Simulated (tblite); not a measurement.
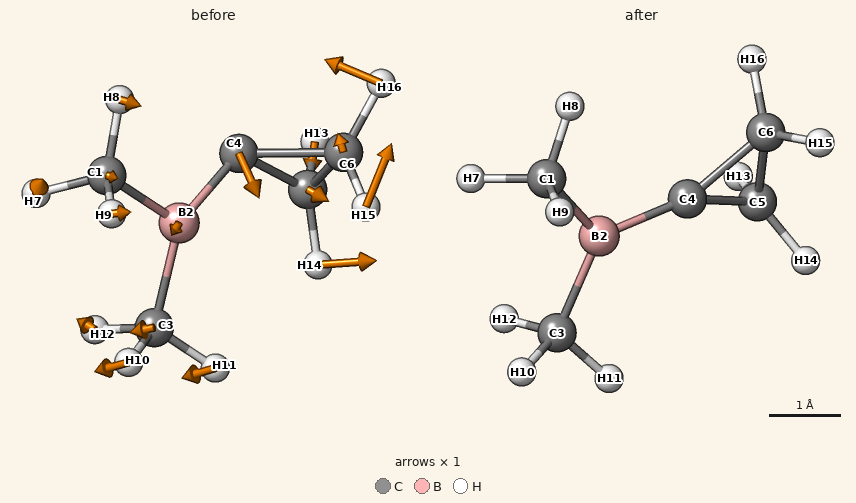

The structure of C$_{5}$H$_{10}$B (multiplicity 2) before (left) and after (right) a relaxation, at one scale. The orange arrows give the displacements, at their true length.

The picture is a ball-and-stick view, seen from a free direction.

The calculation used GFN2-xTB geometry optimisation, gas phase (tblite). 

Describe what moved and what it gained.

Answer. The largest move after the best rigid fit is that of H15, 0.99 Å. Largest moves by element: H 0.99 Å, C 0.74 Å, B 0.23 Å. Among the contacts that change: B2–C4 1.576 → 1.489 Å, C4–C6 1.519 → 1.465 Å, C3–H10 1.131 → 1.087 Å, C6–H16 1.121 → 1.083 Å. Among the angles between lasting bonds that change: B2–C4–C6 115.6° → 149.0°, B2–C4–C5 121.1° → 149.1°, B2–C3–H10 104.6° → 112.8°. Over 101 geometry steps the energy falls by 26.9 kcal/mol. The run took 0.42 s on 1 thread of AMD EPYC 9B14, on a shared host.
